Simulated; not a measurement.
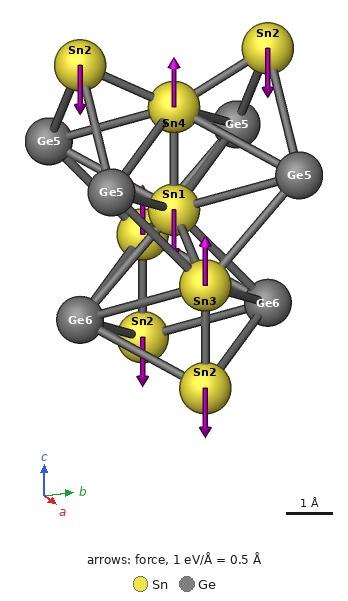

Starting geometry of crystalline Sn2Ge (a generated structure, set up in I4_1/amd) with the computed forces as purple arrows. A ball-and-stick model of the atoms within 4.2 Å of the atom that moves most (axes of the conventional cell (2 times the calculation's cell)), seen slightly off an axis. Lengths and directions refer to the drawn axes.

The start is a swapped structure.

Computed with an electronic-structure code, DFT, PAW plane waves, PBEsol.

Input file:
```yaml
crystal:
  lattice:
    - [0.0, 4.374332, 0.0]
    - [4.374332, 0.0, 0.0]
    - [2.187166, 2.187166, -7.024886]
  atoms:
    - { symbol: Sn, position: [0.416, 0.416, 0.168] }
    - { symbol: Sn, position: [0.166, 0.666, 0.668] }
    - { symbol: Sn, position: [0.334, 0.834, 0.332] }
    - { symbol: Sn, position: [0.584, 0.584, 0.832] }
    - { symbol: Ge, position: [0.0, 0.0, 0.0] }
    - { symbol: Ge, position: [0.75, 0.25, 0.5] }
  symmetry: { tolerance: 0.0003 }
kpoints:
  mp_grid: { grid: [7, 7, 7], shift: [0, 0, 0] }
magnetization:
  spin_polarized: false
scf:
  occupations: { method: fermi_dirac }
  lower_state_search: "off"
hamiltonian:
  pseudopotentials: { kind: paw }
  xc: pbesol
basis:
  ecutwfc: 420
  fft_grid_basis: typed
relax:
  max_steps: 60
  cell: { p_target: 20.0 }
output:
  forces: true
  stress: true
  eigenvalues: true
  bader: true
  populations: true
  elf: true
  write_potential: true
  volumetric_format: npy
  dos:
    e_range: [-12, 8]
    de: 0.05
    projected: { site_lists: { Ge: [Ge], Sn: [Sn] } }
checkpoint:
  read: saved_state
```

Run as
```bash
dft run input.yaml --threads 2 --pin off --max-ram 3584MiB --backend cpu --events-out ev --progress --plain --runs-dir out
```

What follows when this structure is relaxed?

It isn't relaxed: the largest force vector, on Sn atoms, is 2.31 eV/Å. Measured relative to the changing cell, the final displacements run against the starting forces (cosine between the two patterns −1.00). The energy falls by 845 meV per atom in 21 accepted moves (26 points after the start). With the target pressure of 20 GPa, the enthalpy E + pV changes by −1152 meV per atom. The largest force component goes from 2.3 to 0.00041 eV/Å. Pressure: 26.04 GPa at the start and 20.00 GPa at the end. The line search rejected the trial steps at points 8, 18 of the run, counted from 0. The SCF was repeated 3 times at an unchanged geometry on a basis and grid sized afresh for the cell, which shifted the energy by 99.4 meV per atom at most. The largest moves relative to the cell, 0.26 Å, are those of Sn1, Sn2, Sn3 and Sn4. Sn1 goes along +c. Ge stays in place. The drawn cell changes as follows: a = b 4.374 → 3.184 Å (−27.2 %), c 14.050 → 23.604 Å (+68.0 %); the volume changes by −11.0 %. Near-neighbour distances that change, for instance: Sn1–Ge6 3.197 → 4.469 Å, Sn1–Sn1 4.374 → 3.184 Å, Sn1–Sn4 2.360 → 3.450 Å, Sn1–Ge5 3.311 → 2.836 Å. Near contacts open: Sn1–Sn4 (2.36 → 3.45 Å), Sn2–Sn3 (2.36 → 3.45 Å). Among the angles between lasting bonds that change: Sn3–Sn1–Sn3 124.4° → 66.0°. The space group stays I4_1/amd (No. 141). Cost: 3.1 min on 2 threads of Intel(R) Xeon(R) Platinum 8488C (Sapphire Rapids) (shared host), peak memory 0.63 GiB.
